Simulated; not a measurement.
# 4 H2O + 1 Na + 1 Cl in a periodic box: molecular dynamics, part 2 of 3

Purpose: to see how the packed molecules move, order and perhaps react. The start is relaxed first. Runs: 300 steps of 0.5 fs under a Langevin thermostat at 400 K; 400 steps of 0.5 fs at constant energy, with velocities drawn for 400 K. The molecules were packed at random to 1.321 g/cm³.

DFT PBE+D3(BJ), plane waves, PAW, scalar-relativistic, no spin polarisation.

## Step 5: The output, continued: dynamics from the start

The log, continued, cut to the lines that bear on the results:

```text
md step    15: t =     7.50 fs  T =   270.8 K  F+E_penalty+E_count = -4967.99373139 eV  E_kin = 0.490064 eV  (6 SCF iters)
[...]
md step    31: t =    15.50 fs  T =   258.0 K  F+E_penalty+E_count = -4967.88947995 eV  E_kin = 0.466935 eV  (5 SCF iters)
[...]
md step    47: t =    23.50 fs  T =   211.7 K  F+E_penalty+E_count = -4967.82153333 eV  E_kin = 0.383114 eV  (5 SCF iters)
[...]
  atom   3  H      1.26680896    -0.25401692    -1.16782531
  atom   4  O      0.80144284    -0.81730066    -0.40499035
  atom   5  H     -0.50802272     0.44680380     0.46350481
  atom   6  H     -0.21310550    -0.02931873     0.71624375
  atom   7  O      0.23147286    -3.16210058    -1.07758597
  atom   8  H     -1.17996936     1.11910087     0.18122544
[...]
--- MD trajectory: 300 steps, t = 0.0 → 150.0 fs ---
  final state: T = 497.9 K   F+E_penalty+E_count = -4967.49463886 eV   E_kin = 0.900978 eV
```

It took 3.8 min on 1 thread of Arm Neoverse V1, shared host; peak memory 0.31 GiB.

## Step 6: Frames and traces

The trajectory, every 22 steps (energies from step 0); msd is the mean square displacement from the start, the centre of mass held:

```tsv
time (fs)	T (K)	potential energy change (meV/atom)	msd H (Å²)	msd O (Å²)	msd Na (Å²)	msd Cl (Å²)
0.0	371	0.0	0.000	0.000	0.000	0.000
11.0	322	14.5	0.027	0.007	0.002	0.005
22.0	247	27.5	0.057	0.025	0.005	0.019
33.0	202	32.5	0.077	0.035	0.011	0.025
44.0	336	37.3	0.109	0.038	0.020	0.019
55.0	337	44.6	0.207	0.056	0.024	0.012
66.0	309	38.4	0.289	0.077	0.027	0.008
77.0	480	30.0	0.355	0.082	0.045	0.010
88.0	569	28.1	0.437	0.087	0.071	0.016
99.0	461	40.7	0.511	0.104	0.090	0.027
110.0	505	48.5	0.692	0.120	0.090	0.041
121.0	394	46.2	0.778	0.136	0.081	0.061
132.0	484	58.4	0.831	0.138	0.093	0.082
143.0	470	53.7	0.759	0.147	0.108	0.105
150.0	498	50.4	0.764	0.149	0.106	0.109
```

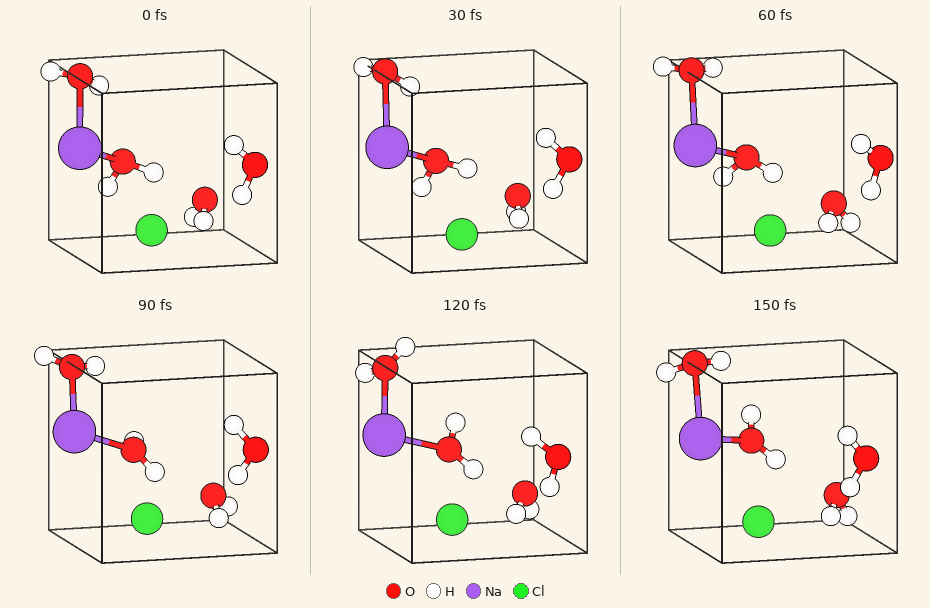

Six frames of the run, seen slightly off an axis. Each atom of the cell is drawn once. Atoms are followed across the cell's faces. Sticks are the contacts of the first frame, kept unless stretched by 40 %.

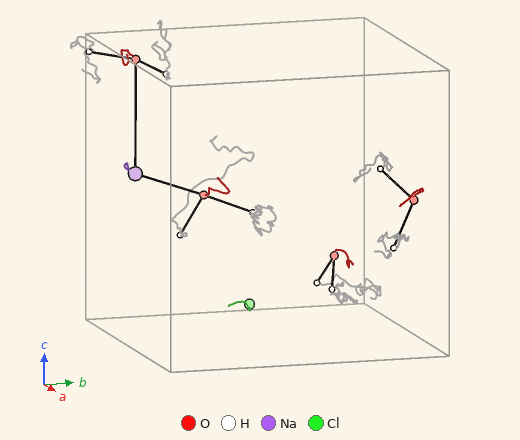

The track of every atom over the whole run, drawn from its starting place (pale balls).

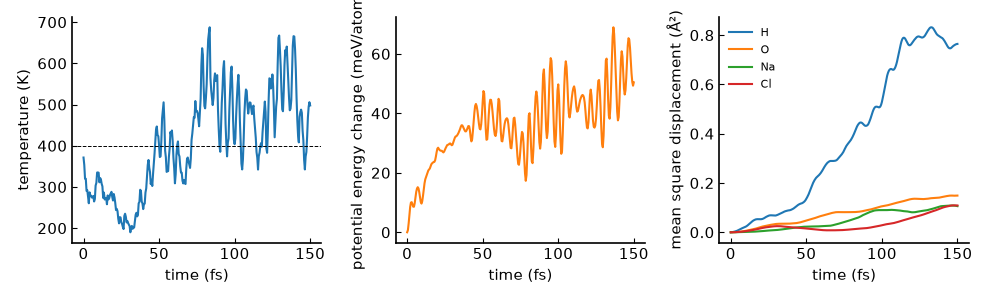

Traces against time; each panel has its own scale. The dashed line is the set temperature.

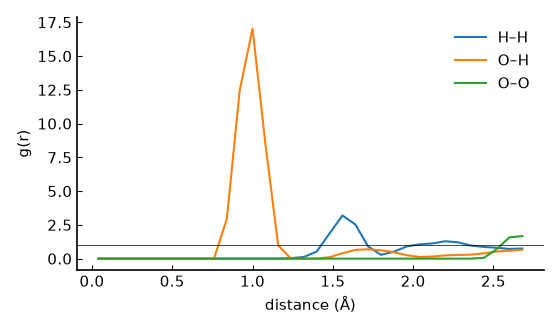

Pair distribution functions over the second half of the run, in bins of 0.08 Å, lightly smoothed, out to 2.7 Å.

First peaks of g(r) (not always the tallest), and, where a minimum follows, the mean number of second-named atoms round a first-named one up to the next minimum:

```tsv
pair	peak (Å)	height	minimum (Å)	neighbours
H–H	1.56	3.2	1.80	1.0
O–H	1.00	17.0	1.24	2.0
```

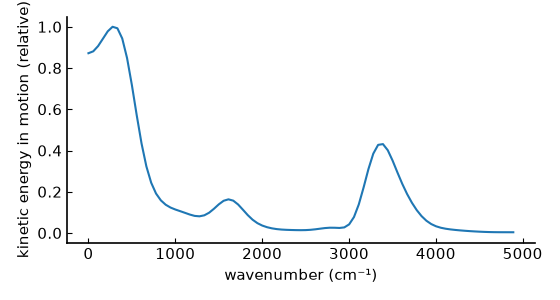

Power spectrum of the mass-weighted velocities; a run of 150 fs resolves no finer than about 440 cm⁻¹.

Maxima of the velocity power spectrum (cm⁻¹, relative height; resolution about 440 cm⁻¹): 280 (100), 3390 (43).

## Step 7: Frames from the trajectory

Positions (Å) and forces (eV/Å):

```xyz
14
Lattice="5.474 0.000 0.000 0.000 5.474 0.000 0.000 0.000 5.474" Properties=species:S:1:pos:R:3:forces:R:3 pbc="T T T" time_fs=21.5 T=244 dE=0.3871
O     1.974    1.669    2.582   -0.816   -1.824    0.385
H     2.373    2.455    2.246    0.918    1.984   -0.319
H     1.629    1.330    1.735   -0.440   -0.389    0.031
O     2.819    3.909    1.524    1.075   -0.270   -0.850
H     2.143    4.052    0.842   -0.531    0.120   -0.119
H     3.599    3.614    0.960   -0.087    0.228    0.605
O     1.453    0.274   -0.224    1.549   -0.172    0.587
H     1.325    1.040   -0.776   -0.323    1.018   -0.526
H     0.629   -0.210   -0.269   -0.744   -0.627   -0.012
O    -0.139    4.771    3.047    0.190    0.183   -1.917
H     0.135    4.303    2.201   -0.499    0.470    0.934
H     0.010    4.121    3.758    0.103   -0.759    0.480
Na    3.061   -0.171    3.301    0.085    0.031    0.167
Cl    0.048    3.067   -0.079   -0.479    0.005    0.554
14
Lattice="5.474 0.000 0.000 0.000 5.474 0.000 0.000 0.000 5.474" Properties=species:S:1:pos:R:3:forces:R:3 pbc="T T T" time_fs=43.0 T=365 dE=0.4377
O     2.014    1.664    2.641    0.669    1.057    1.227
H     2.225    2.552    2.265    0.080   -0.164    0.029
H     1.673    1.200    1.896   -0.916   -0.780   -1.474
O     2.919    4.053    1.515    1.202   -0.841   -1.661
H     2.360    4.342    0.742    0.275    0.008    0.672
H     3.779    3.705    1.053   -1.240    0.266    0.508
O     1.513    0.212   -0.147   -0.340    0.198   -0.206
H     1.306    1.091   -0.560   -0.082   -0.531    0.324
H     0.656   -0.307   -0.079    0.796    0.406   -0.246
O    -0.164    4.855    3.067    0.048    0.421    0.270
H    -0.352    4.419    2.234    0.254   -0.385   -0.724
H    -0.034    4.120    3.714    0.117   -0.255    0.223
Na    3.072   -0.221    3.302   -0.240    0.481    0.710
Cl    0.092    3.053   -0.043   -0.622    0.120    0.347
14
Lattice="5.474 0.000 0.000 0.000 5.474 0.000 0.000 0.000 5.474" Properties=species:S:1:pos:R:3:forces:R:3 pbc="T T T" time_fs=64.5 T=335 dE=0.5095
O     2.020    1.676    2.699    1.368    2.585   -0.827
H     2.319    2.523    2.147   -0.778   -1.999    1.028
H     1.419    1.219    2.115   -0.699   -0.122   -0.586
O     3.054    4.100    1.302    1.098   -0.788    0.151
H     2.805    4.752    0.619   -0.807    0.323    0.228
H     3.859    3.660    0.877   -0.336    0.027    0.502
O     1.554    0.086   -0.128   -0.739    1.220   -0.284
H     1.011    0.953   -0.118    0.825   -1.266   -0.288
H     0.932   -0.706   -0.138    0.210    0.538    0.291
O    -0.187    4.859    3.110   -0.041    0.888    0.915
H    -0.097    4.560    2.222    0.071   -0.634   -1.700
H     0.198    4.146    3.643   -0.107   -0.548    0.467
Na    3.009   -0.225    3.373    0.072    0.101    0.096
Cl    0.057    3.000    0.052   -0.136   -0.324    0.009
14
Lattice="5.474 0.000 0.000 0.000 5.474 0.000 0.000 0.000 5.474" Properties=species:S:1:pos:R:3:forces:R:3 pbc="T T T" time_fs=85.5 T=499 dE=0.6628
O     2.098    1.821    2.653   -1.902    2.207   -1.777
H     2.409    2.532    1.907   -0.788   -1.640    1.912
H     1.063    1.968    2.682    2.858   -0.488   -0.196
O     3.121    4.065    1.279    0.317    0.630   -0.541
H     2.644    4.746    0.738   -0.392   -0.042    0.437
H     3.962    3.981    0.731   -0.407   -0.663    0.798
O     1.591    0.096   -0.291   -1.381    0.861    0.478
H     1.058    0.966   -0.328    0.978   -1.076    0.285
H     0.919   -0.608   -0.026    0.574    0.408   -0.444
O    -0.007    4.707    3.120   -0.030   -0.889   -2.800
H     0.070    4.125    2.255   -0.320    1.390    1.928
H    -0.147    4.048    3.822    0.252   -0.557    0.488
Na    2.928   -0.219    3.438    0.086    0.042   -0.623
Cl    0.031    2.938    0.087    0.154   -0.183    0.053
14
Lattice="5.474 0.000 0.000 0.000 5.474 0.000 0.000 0.000 5.474" Properties=species:S:1:pos:R:3:forces:R:3 pbc="T T T" time_fs=107.0 T=515 dE=0.5597
O     2.162    1.983    2.615    1.387    0.570   -1.347
H     2.564    2.714    1.971   -0.653   -1.379    0.968
H     1.589    2.571    3.097   -0.909    0.153    0.753
O     3.129    4.051    1.389   -0.062    0.333   -1.851
H     2.595    4.486    0.657   -0.280    0.136    0.994
H     3.847    3.645    0.799    0.202   -0.035    0.726
O     1.592    0.144   -0.410    0.841    1.990    1.124
H     1.372    1.092   -0.088    0.086   -1.480   -0.427
H     0.779   -0.352   -0.377   -0.990   -0.544    0.136
O     0.096    4.520    3.002   -0.530   -1.250   -1.491
H    -0.120    3.985    2.164    0.524    1.140    0.753
H    -0.029    3.791    3.652    0.048    0.065    0.666
Na    2.884   -0.255    3.410    0.284    0.400   -0.852
Cl   -0.003    2.853    0.076    0.052   -0.098   -0.151
14
Lattice="5.474 0.000 0.000 0.000 5.474 0.000 0.000 0.000 5.474" Properties=species:S:1:pos:R:3:forces:R:3 pbc="T T T" time_fs=128.5 T=597 dE=0.4920
O     2.169    1.963    2.722    0.629    1.322   -1.117
H     2.356    2.845    2.203    0.088   -1.606    0.348
H     1.445    2.223    3.292   -0.613    0.042    0.671
O     3.124    4.126    1.356   -0.092    0.127   -2.125
H     2.530    4.539    0.618    0.511   -0.436    1.316
H     3.901    3.732    0.787   -0.783    0.123    1.029
O     1.634    0.189   -0.291    2.046   -1.133   -0.307
H     1.357    0.873    0.305   -0.848    1.248    0.527
H     0.918   -0.171   -0.802   -1.420   -0.288   -0.236
O     0.106    4.366    2.892   -0.276   -0.107    2.618
H     0.124    4.138    1.981    0.017   -0.516   -2.014
H    -0.238    3.547    3.367    0.558    0.883   -0.203
Na    2.865   -0.137    3.300    0.385    0.207   -0.333
Cl    0.002    2.750    0.045   -0.201    0.133   -0.174
14
Lattice="5.474 0.000 0.000 0.000 5.474 0.000 0.000 0.000 5.474" Properties=species:S:1:pos:R:3:forces:R:3 pbc="T T T" time_fs=150.0 T=498 dE=0.7058
O     2.089    1.805    2.908   -1.835    0.555    1.662
H     2.168    2.546    2.312    0.207    0.995   -0.850
H     1.326    2.033    3.547    1.267   -0.254   -1.168
O     3.072    4.176    1.299    0.801   -0.817   -0.405
H     2.638    4.643    0.553   -0.508    0.447    0.464
H     3.843    3.758    0.824   -0.213   -0.029    0.716
O     1.634    0.178   -0.201    0.232   -3.162   -1.078
H     1.343    1.084   -0.233   -1.180    1.119    0.181
H     0.978   -0.516   -0.563    0.584    1.800    0.855
O     0.143    4.319    2.876    0.648   -0.547   -0.353
H     0.334    3.759    2.067   -0.364    0.718    0.526
H     0.292    3.693    3.630   -0.540    0.084   -0.120
Na    2.896   -0.025    3.223    0.688   -1.095   -0.151
Cl   -0.006    2.669    0.003    0.213    0.188   -0.279
```

Reading of run 1. Against a set 400 K the second half averages 500 K with a spread of 81 K (in equilibrium 14 atoms would scatter by about 87 K, over a far longer run). Over the second half H atoms stand 0.8 Å (root mean square) from where they began, and the farthest move is 2.1 Å.

## Step 8: Run 2

400 steps of 0.5 fs at constant energy, with velocities drawn for 400 K, starting from the last frame of an earlier run, with new velocities.

input.yaml

```yaml
accuracy: low
crystal:
  lattice:
    - [5.473704, 0.0, 0.0]
    - [0.0, 5.473704, 0.0]
    - [0.0, 0.0, 5.473704]
  atoms:
    - { symbol: O, position: [0.38167925, 0.32979722, 0.53118009] }
    - { symbol: H, position: [0.39599786, 0.46508521, 0.4224329] }
    - { symbol: H, position: [0.24229494, 0.37131315, 0.64795217] }
    - { symbol: O, position: [0.56124088, 0.76298807, 0.23732432] }
    - { symbol: H, position: [0.48184533, 0.84814572, 0.10108896] }
    - { symbol: H, position: [0.7020315, 0.68651837, 0.15046791] }
    - { symbol: O, position: [0.298569, 0.03255055, -0.03674393] }
    - { symbol: H, position: [0.24544594, 0.19804341, -0.04258549] }
    - { symbol: H, position: [0.17862493, -0.0942362, -0.10280561] }
    - { symbol: O, position: [0.02605109, 0.78911288, 0.52546329] }
    - { symbol: H, position: [0.06099587, 0.68667775, 0.37753314] }
    - { symbol: H, position: [0.05338273, 0.67461953, 0.66317906] }
    - { symbol: Na, position: [0.52904016, -0.00461624, 0.58875754] }
    - { symbol: Cl, position: [-0.00106486, 0.4875644, 0.00055571] }
basis:
  ecutwfc: 420.0
kpoints:
  mp_grid: { grid: [1, 1, 1] }
hamiltonian:
  xc: pbe
  dispersion: d3bj
scf:
  occupations: { method: fermi_dirac, width: 0.02 }
  lower_state_search: "off"
md:
  timestep: 0.5
  n_steps: 400
  ensemble: nve
  temperature: 400.0
  initial_velocities: maxwell_boltzmann
  seed: 22428
```

The run is started by

```
> dft run input.yaml --threads 1 --pin off --max-ram 3072MiB --backend cpu --events-out ev --progress --plain --runs-dir out
```

Output, cut to the lines that bear on the results:

```text
Warning: md: disabling space-group detection — thermal motion breaks the input geometry's symmetry, so no spatial operation reduces the k-mesh or symmetrises the density; time reversal is kept, so that k and −k are solved as one point where they differ and the mesh holds both, and exact [...]
Warning: RAYON_NUM_THREADS=1 ignored (pool sized by the plan → 1); use --threads N
[...]
[... 3 set-up lines as earlier in the session ...]
[...]
md step     8: t =     4.00 fs  T =   421.4 K  F+E_penalty+E_count = -4967.52938110 eV  E_kin = 0.708088 eV  conserved = -4966.82129298 eV  (4 SCF iters)
[...]
md step    12: t =     6.00 fs  T =   532.4 K  F+E_penalty+E_count = -4967.71889261 eV  E_kin = 0.894688 eV  conserved = -4966.82420504 eV  (4 SCF iters)
[...]
md step    16: t =     8.00 fs  T =   492.1 K  F+E_penalty+E_count = -4967.64842414 eV  E_kin = 0.826973 eV  conserved = -4966.82145130 eV  (4 SCF iters)
md step    17: t =     8.50 fs  T =   504.4 K  F+E_penalty+E_count = -4967.66991060 eV  E_kin = 0.847639 eV  conserved = -4966.82227167 eV  (4 SCF iters)
```

## Step 9: More of the same log: dynamics from the last frame of the run before

The log, continued, cut to the lines that bear on the results:

```text
md step    18: t =     9.00 fs  T =   517.7 K  F+E_penalty+E_count = -4967.69283397 eV  E_kin = 0.870003 eV  conserved = -4966.82283122 eV  (4 SCF iters)
[...]
md step    32: t =    16.00 fs  T =   512.2 K  F+E_penalty+E_count = -4967.68291662 eV  E_kin = 0.860652 eV  conserved = -4966.82226452 eV  (4 SCF iters)
[...]
  atom   4  O      0.87368477    -0.80823555     1.99599421
  atom   5  H     -0.61450425     0.39441286    -1.27330780
  atom   6  H     -0.07614150     0.24703661    -0.45241264
  atom   7  O     -0.98446273    -1.23253859    -0.80231635
  atom   8  H      0.10589421     0.57283264     0.87072326
[...]
--- MD trajectory: 400 steps, t = 0.0 → 200.0 fs ---
  final state: T = 491.4 K   F+E_penalty+E_count = -4967.64971301 eV   E_kin = 0.825771 eV
  conserved energy: peak-to-peak 6.296e-3 eV (4.497e-4 eV/atom) over 200.0 fs
```

Wall time 4.3 min (1 thread of Arm Neoverse V1, shared host); peak memory 0.31 GiB.

## Step 10: The trajectory

The trajectory, every 16 steps (energies from step 0); msd is the mean square displacement from the start, the centre of mass held:

```tsv
time (fs)	T (K)	potential energy change (meV/atom)	total energy change (meV/atom)	msd H (Å²)	msd O (Å²)	msd Cl (Å²)	msd Na (Å²)
0.0	400	0.0	0.00	0.000	0.000	0.000	0.000
8.0	492	-11.0	0.07	0.042	0.003	0.003	0.001
16.0	512	-13.4	0.02	0.149	0.013	0.013	0.001
24.0	465	-8.0	-0.13	0.205	0.032	0.026	0.003
32.0	460	-7.1	0.11	0.213	0.056	0.041	0.008
40.0	475	-9.0	-0.04	0.163	0.085	0.055	0.014
48.0	448	-5.7	0.05	0.159	0.109	0.065	0.022
56.0	446	-5.5	0.01	0.177	0.130	0.071	0.028
64.0	588	-22.5	0.00	0.152	0.161	0.075	0.034
72.0	588	-22.4	0.11	0.237	0.201	0.080	0.039
80.0	554	-18.7	-0.21	0.342	0.250	0.087	0.041
88.0	395	0.7	0.08	0.449	0.294	0.100	0.044
96.0	427	-3.2	0.06	0.521	0.326	0.118	0.050
104.0	389	1.4	0.11	0.537	0.346	0.142	0.064
112.0	530	-15.6	-0.04	0.639	0.349	0.175	0.088
120.0	550	-17.9	0.06	0.727	0.356	0.215	0.123
128.0	443	-5.1	0.07	0.763	0.374	0.261	0.166
136.0	499	-12.1	-0.15	0.741	0.394	0.308	0.210
144.0	308	11.1	0.08	0.682	0.408	0.354	0.255
152.0	372	3.4	0.10	0.645	0.406	0.393	0.300
160.0	475	-8.9	0.08	0.595	0.405	0.421	0.341
168.0	505	-12.6	-0.02	0.602	0.409	0.437	0.374
176.0	459	-7.1	-0.01	0.707	0.414	0.440	0.398
184.0	465	-7.7	0.07	0.720	0.435	0.438	0.419
192.0	529	-15.4	0.05	0.846	0.452	0.440	0.448
200.0	491	-11.1	-0.10	1.034	0.463	0.446	0.493
```

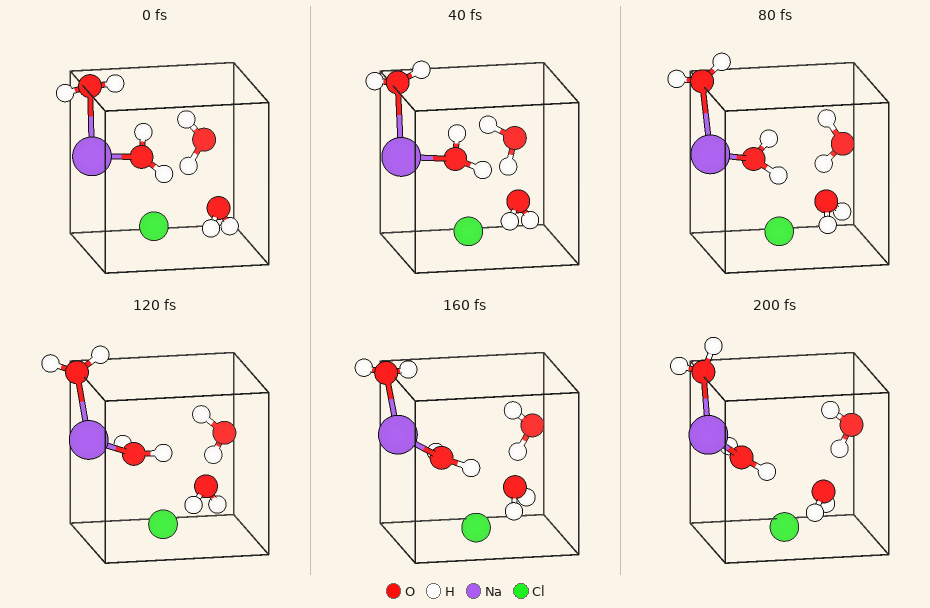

The system at six times, viewed slightly off an axis. Each atom of the cell is drawn once. Atoms are followed across the cell's faces. Sticks are the contacts of the first frame, kept unless stretched by 40 %.

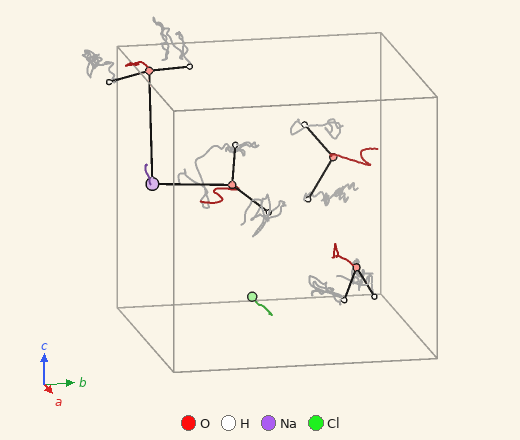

The track of every atom over the whole run, drawn from its starting place (pale balls).

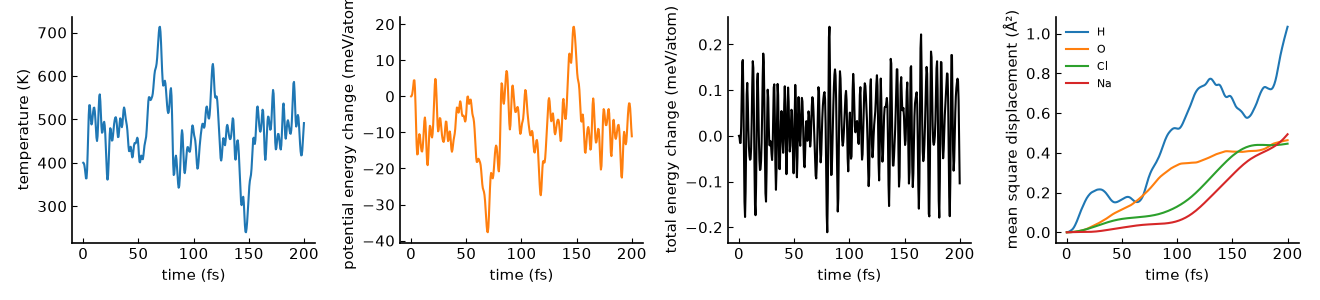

Time series of the run, each on its own scale.

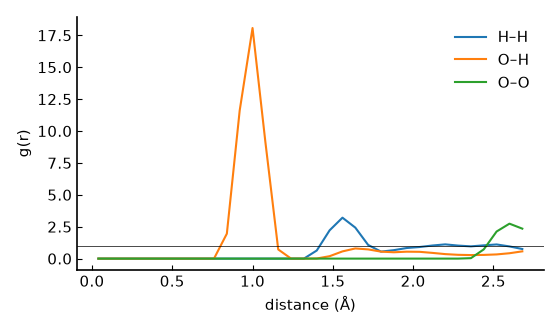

Pair distribution functions over the second half of the run, in bins of 0.08 Å, lightly smoothed, out to 2.7 Å.

First peaks of g(r) (not always the tallest), and, where a minimum follows, the mean number of second-named atoms round a first-named one up to the next minimum:

```tsv
pair	peak (Å)	height	minimum (Å)	neighbours
H–H	1.56	3.2	1.80	1.1
O–H	1.00	18.1	1.24	2.0
```

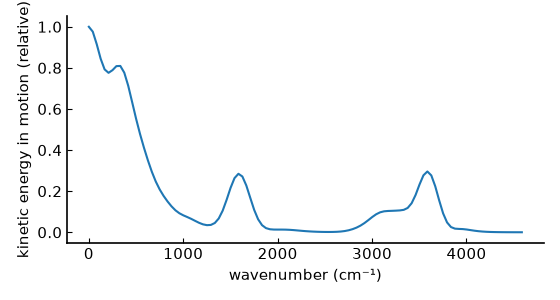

Power spectrum of the mass-weighted velocities; a run of 200 fs resolves no finer than about 330 cm⁻¹.

Maxima of the velocity power spectrum (cm⁻¹, relative height; resolution about 330 cm⁻¹): 330 (81), 1580 (28), 3590 (30).

[end of part 2 of 3]
